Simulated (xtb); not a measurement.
**BSiH3ClO (SMILES [SiH3]O[B]Cl) at GFN2-xTB**

Aim: the energy change on altering one bond length of BSiH3ClO at GFN2-xTB, from 2 runs. 

The calculation is run with xtb 6.7.1.

18 further runs of the same task are left out: 18 set aside as unsound or not needed.

## 1. Starting point

The species is BSiH3ClO (7 atoms), meant as a doublet with charge 0. As SMILES, `[SiH3]O[B]Cl`. The shape is that of a PBE0-D4/def2-TZVP optimisation. This is one conformer, not always the lowest.

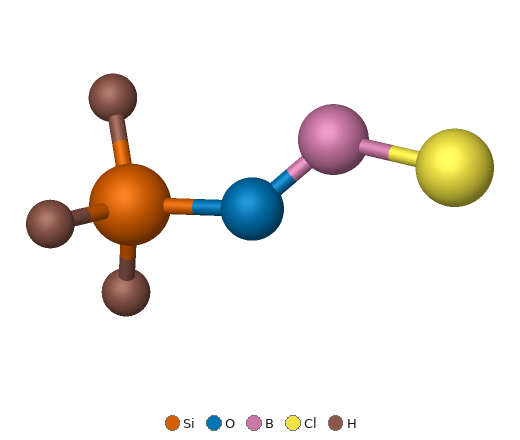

Viewed from a chosen angle; silicon orange, oxygen blue, boron pink, chlorine yellow, hydrogen brown.

## 2. Energy and forces at GFN2-xTB

File .CHRG:

```
0
```

File .UHF:

```
1
```

File coord:

```
$coord angs
    -0.5730000     0.7754000     0.3748000  Si
     0.0449000    -0.6484000    -0.2336000  O
     1.2562000    -1.0421000    -0.5966000  B
     1.6050000    -2.6368000    -1.2191000  Cl
    -1.2013000     0.4568000     1.6761000  H
     0.5156000     1.7666000     0.5412000  H
    -1.5863000     1.2604000    -0.5884000  H
$end
```

Command:

```bash
xtb coord --grad --json | tee run.log
```

What it wrote:

```text
* xtb version 6.7.1
[...]
          :  # basis functions                  31          :
[...]
          :  # electrons                        23          :
[...]
          :  Hamiltonian                  GFN2-xTB          :
[...]
          :  net charge                          0          :
          :  unpaired electrons                  1          :
[...]
   *** convergence criteria satisfied after 14 iterations ***
[...]
         ::                     SUMMARY                     ::
         :::::::::::::::::::::::::::::::::::::::::::::::::::::
         :: total energy             -13.153718971528 Eh    ::
         :: gradient norm              0.027046399335 Eh/a0 ::
         :: HOMO-LUMO gap              1.915257645020 eV    ::
         ::.................................................::
         :: SCC energy               -13.210708895700 Eh    ::
         :: -> isotropic ES            0.052371935164 Eh    ::
         :: -> anisotropic ES         -0.001621471162 Eh    ::
         :: -> anisotropic XC         -0.001763708399 Eh    ::
         :: -> dispersion             -0.003970658192 Eh    ::
         :: repulsion energy           0.056989924172 Eh    ::
         :: add. restraining           0.000000000000 Eh    ::
         :: total charge               0.000000000000 e     ::
         :::::::::::::::::::::::::::::::::::::::::::::::::::::
[...]
        12        1.0000           -0.2920705              -7.9476 (HOMO)
        13                         -0.2216860              -6.0324 (LUMO)
[...]
     #   Z          covCN         q      C6AA      α(0)
     1  14 Si       3.572     0.517    98.145    19.055
     2   8 O        1.560    -0.381    20.545     6.116
     3   5 B        1.674     0.335    34.828    12.437
     4  17 Cl       0.825    -0.243   106.772    15.807
     5   1 H        0.913    -0.073     4.721     3.399
     6   1 H        0.913    -0.081     4.935     3.475
     7   1 H        0.913    -0.074     4.724     3.400
[...]
     #   Z sym  total        # sym  WBO       # sym  WBO       # sym  WBO
 ---------------------------------------------------------------------------
     1  14 Si   3.735 --     2 O    0.969     5 H    0.894     7 H    0.894
                             6 H    0.893
     2   8 O    2.446 --     3 B    1.347     1 Si   0.969
     3   5 B    2.540 --     2 O    1.347     4 Cl   1.128
     4  17 Cl   1.207 --     3 B    1.128
     5   1 H    0.995 --     1 Si   0.894
     6   1 H    0.993 --     1 Si   0.893
     7   1 H    0.995 --     1 Si   0.894
 ---------------------------------------------------------------------------
[...]
molecular dipole:
                 x           y           z       tot (Debye)
 q only:       -0.226       1.268       0.484
   full:       -0.441       0.839       0.373       2.589
molecular quadrupole (traceless):
[...]
          | TOTAL ENERGY              -13.153718971528 Eh   |
          | GRADIENT NORM               0.027046399335 Eh/α |
          | HOMO-LUMO GAP               1.915257645020 eV   |
           -------------------------------------------------
[...]
```

Standard error:

```text
normal termination of xtb
```

It took 0.029 s on 1 thread of Intel Xeon Platinum 8488C (Sapphire Rapids), shared host.

## 3. The distorted shape at the same level

File input.xyz:

```xyz
7
start
Si    -0.677643     1.253824     0.561556
O     -0.059743    -0.169976    -0.046844
B      1.151557    -0.563676    -0.409844
Cl     1.605000    -2.636800    -1.219100
H     -1.305943     0.935224     1.862856
H      0.410957     2.245024     0.727956
H     -1.690943     1.738824    -0.401644
```

Command:

```bash
xtb input.xyz --uhf 1 --gfn 2 --grad > input.out
```

What it wrote, shortened:

```text
* xtb version 6.7.1
[...]
          :  # basis functions                  31          :
[...]
          :  # electrons                        23          :
[...]
          :  Hamiltonian                  GFN2-xTB          :
[...]
          :  net charge                          0          :
          :  unpaired electrons                  1          :
[...]
   *** convergence criteria satisfied after 15 iterations ***
[...]
         ::                     SUMMARY                     ::
         :::::::::::::::::::::::::::::::::::::::::::::::::::::
         :: total energy             -13.117315588696 Eh    ::
         :: gradient norm              0.084382528525 Eh/a0 ::
         :: HOMO-LUMO gap              2.002047486770 eV    ::
         ::.................................................::
         :: SCC energy               -13.168836503669 Eh    ::
         :: -> isotropic ES            0.052627685360 Eh    ::
         :: -> anisotropic ES         -0.000946618061 Eh    ::
         :: -> anisotropic XC         -0.003217672692 Eh    ::
         :: -> dispersion             -0.003801442331 Eh    ::
         :: repulsion energy           0.051520914974 Eh    ::
         :: add. restraining           0.000000000000 Eh    ::
         :: total charge              -0.000000000000 e     ::
         :::::::::::::::::::::::::::::::::::::::::::::::::::::
[...]
        12        1.0000           -0.3347143              -9.1080 (HOMO)
        13                         -0.2611405              -7.1060 (LUMO)
[...]
molecular dipole:
                 x           y           z       tot (Debye)
 q only:       -0.670       2.148       0.873
   full:       -0.896       1.691       0.755       5.228
molecular quadrupole (traceless):
[...]
          | TOTAL ENERGY              -13.117315588696 Eh   |
          | GRADIENT NORM               0.084382528525 Eh/α |
          | HOMO-LUMO GAP               2.002047486770 eV   |
           -------------------------------------------------
[...]
```

Standard error:

```text
normal termination of xtb
```

It took 0.029 s on 1 thread of Intel Xeon Platinum 8488C (Sapphire Rapids), shared host.

## 4. Results

At GFN2-xTB:

| quantity | value |
| --- | --- |
| first shape: total energy | -13.15372 Eh |
| first shape: dipole moment | 2.59 D |
| first shape: HOMO energy (partly filled) | -7.95 eV |
| first shape: LUMO energy | -6.03 eV |
| first shape: dispersion energy | -10.42 kJ/mol |
| first shape: largest force on an atom | 0.896 eV/Å |
| first shape: mean polarisability (D4 model) | 63.7 bohr³ |
| distorted shape: total energy | -13.11732 Eh |
| distorted shape: dipole moment | 5.23 D |
| distorted shape: HOMO energy (partly filled) | -9.11 eV |
| distorted shape: LUMO energy | -7.11 eV |
| distorted shape: dispersion energy | -9.98 kJ/mol |
| distorted shape: largest force on an atom | 2.706 eV/Å |
| distorted shape: mean polarisability (D4 model) | 64.6 bohr³ |
| energy change with the B3–Cl4 bond stretched from 1.747 to 2.271 Å | 0.991 eV |

In words: With the B3–Cl4 bond stretched from 1.747 to 2.271 Å the energy rises by 0.99 eV (22.8 kcal/mol). The first shape isn't relaxed at this level, so the change isn't measured from a minimum. The largest force (first shape) is 0.90 eV/Å: the shape isn't a stationary point for this species at this level. Mulliken charges (first shape) run from -0.38 on O2 to +0.52 on Si1. Mulliken charges (distorted shape) run from -0.35 on Cl4 to +0.53 on Si1.
